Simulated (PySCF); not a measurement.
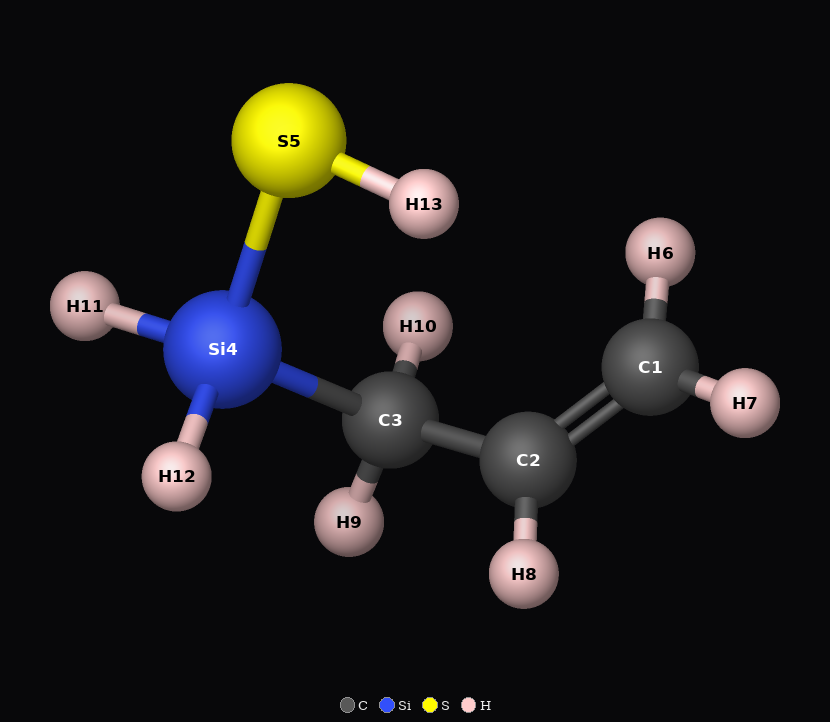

The computed structure is the end point of a PBE0-D3(BJ)/def2-SVP optimisation. No frequency run is at hand to confirm it as a minimum. Properties computed with delta-SCF UKS PBE0, pcX-2 on the ionised atom, pcseg-1 elsewhere, spin-free X2C (PySCF 2.14.0).

Give the core-electron binding energies (to vacuum; p and d levels without spin–orbit splitting) of C1 1s, C2 1s, C3 1s, Si4 1s, Si4 2p, S5 1s, S5 2p.

```csv
atom,level,binding energy (eV)
C1,1s,289.8
C2,1s,290.4
C3,1s,290.1
Si4,1s,1844.6
Si4,2p,106.9
S5,1s,2474.1
S5,2p,169.0
```

Time and hardware: the PySCF run behind this (13 atoms in its input) needed 89 s on one thread of Arm Neoverse N1, with a peak memory of 0.7 GiB. The host was shared with other jobs.
